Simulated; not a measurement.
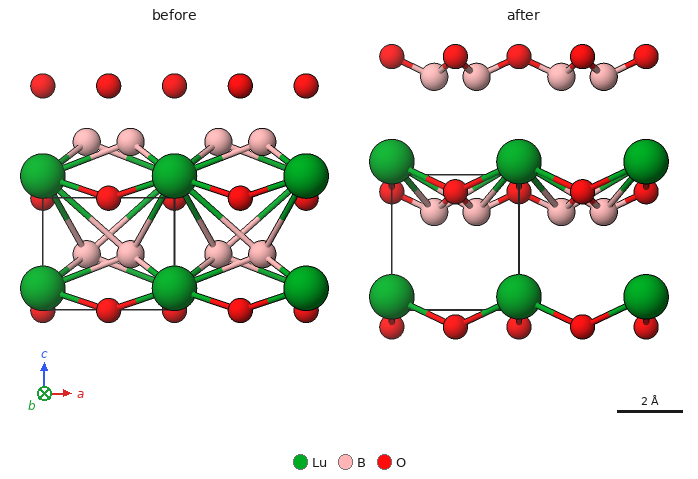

The structure of a crystal of LuB₂O₃ (a generated structure, set up in P6mm) (coarse preliminary run) before (left) and after (right) a relaxation, at one scale.

Style: ball-and-stick. Shown: the cell of the calculation, repeated 2 × 1 × 2 with one cell outlined, along the b axis.

These are results of DFT PBE, scalar-relativistic, plane waves, PAW, not measurements.

The input:
```yaml
crystal:
  lattice:
    - [4.7172176, 0.0, 0.0]
    - [-2.3586088, 4.08523028, 0.0]
    - [0.0, 0.0, 3.48405017]
  atoms:
    - { symbol: Lu, position: [0.0, 0.0, 0.19263026] }
    - { symbol: B, position: [0.66666667, 0.33333333, 0.49614772] }
    - { symbol: B, position: [0.33333333, 0.66666667, 0.49614772] }
    - { symbol: O, position: [0.0, 0.5, 0.99502307] }
    - { symbol: O, position: [0.5, 0.0, 0.99502307] }
    - { symbol: O, position: [0.5, 0.5, 0.99502307] }
basis:
  ecutwfc: 420
kpoints:
  mp_grid: { grid: [6, 6, 6] }
hamiltonian:
  xc: pbe
scf:
  occupations: { method: gaussian, width: 0.1 }
  lower_state_search: "off"
output:
  forces: true
  stress: true
  eigenvalues: true
relax:
  adjacent_minimum: "off"
  f_tol: 0.04
  max_steps: 70
  cell: { stress_tol: 0.4 }
```

Launched with:
```bash
dft run input.yaml --threads 1 --pin off --max-ram 2048MiB --backend cpu --events-out ev --progress --plain --runs-dir out
```

> Summarise the run.

Over 24 accepted moves (28 points after the start) the energy falls by 2021 meV per atom. The largest force component goes from 2.4 to 0.0089 eV/Å. The pressure goes from −10.88 to 0.08 GPa. At 4 points the geometry stayed and the basis and grid were re-selected for the new cell (energy shift of 9.4 meV per atom at most each time). The largest moves relative to the cell, 0.96 Å, are those of B2 and B3. B2 goes along +c. By element the largest moves are B 0.96 Å, O 0.51 Å, Lu 0.40 Å. The drawn cell changes as follows: a = b 4.717 → 4.555 Å (−3.4 %), c 3.484 → 4.194 Å (+20.4 %); the volume changes by +12.3 %. Near-neighbour distances that change, for instance: Lu1–B2 2.922 → 3.720 Å, B2–O4 2.208 → 1.458 Å, Lu1–Lu1 3.484 → 4.194 Å, Lu1–B2 (another image) 3.648 → 3.059 Å. New near contacts form: B2–O4 (2.21 → 1.46 Å), B2–O5 (2.21 → 1.46 Å), B2–O6 (2.21 → 1.46 Å), B3–O4 (2.21 → 1.46 Å). Among the angles between lasting bonds that change: O4–Lu1–O4 147.5° → 135.4°, Lu1–O4–Lu1 147.5° → 135.4°, O4–Lu1–O5 112.5° → 106.5°. The space group stays P6mm (No. 183). Cost: 5.4 min on 1 thread of Arm Neoverse V1, on a shared host, peak memory 0.39 GiB.
